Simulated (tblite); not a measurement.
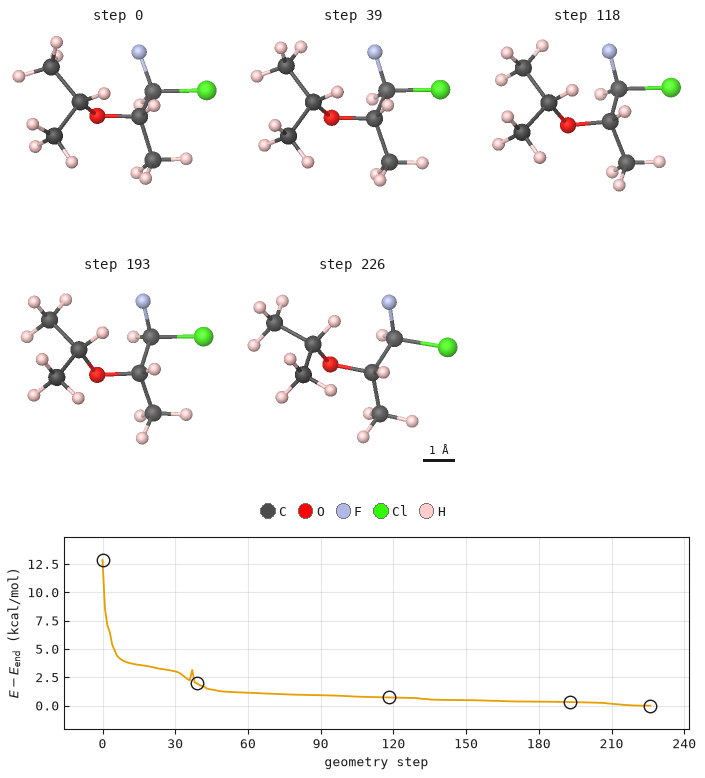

Frames of a relaxation of C₆H₁₂ClFO, marked on the history of the run. Style: ball-and-stick. Shown at a tilt.

All numbers below come from GFN2-xTB geometry optimisation, gas phase in tblite. 

Describe the path.

Answer. After 226 geometry steps the energy has fallen by 12.9 kcal/mol. An H atom moves most after the best rigid fit: 1.21 Å. By element the largest moves are H 1.21 Å, F 1.04 Å, C 0.71 Å, Cl 0.56 Å, O 0.11 Å. Among the contacts that change: C–O 1.384 → 1.428 Å, C–H 1.118 → 1.086 Å, C–O 1.390 → 1.407 Å, C–C 1.523 → 1.539 Å. Bond angles that change, for instance: C–C–C 105.9° → 111.3°, C–C–O 111.6° → 106.5°, O–C–H 116.2° → 111.1°. Groups turn about C–C by about 50°, C–O by about 35°, C–O by about 25°. From step 0 to 39: an H atom moves most (0.59 Å), energy −10.9 kcal/mol. From step 39 to 118: an H atom moves most (0.61 Å), energy −1.24 kcal/mol. From step 118 to 193: H atoms move most (0.43 Å), energy −0.41 kcal/mol. From step 193 to 226: the Cl atom moves most (0.67 Å), energy −0.32 kcal/mol.

```
step  E − E(0), kcal/mol
   0                0.00
   1               -4.28
   2               -5.77
   3               -6.37
   4               -7.46
   5               -7.99
   6               -8.44
   7               -8.68
   8               -8.83
   9               -8.94
  10               -9.02
  21               -9.47
  33              -10.16
  44              -11.40
  55              -11.67
  67              -11.78
  78              -11.88
  90              -11.93
 101              -12.02
 112              -12.10
 124              -12.15
 135              -12.32
 146              -12.36
 158              -12.41
 169              -12.48
 181              -12.50
 192              -12.53
 203              -12.58
 215              -12.79
 226              -12.86
```

Run time: the GFN2-xTB geometry optimisation behind this (21 atoms in its input) took 6.6 s of wall time on one thread of Intel Xeon at 2.5 GHz, with a peak memory of 0.18 GiB. The host was shared with other jobs, which can slow a run.
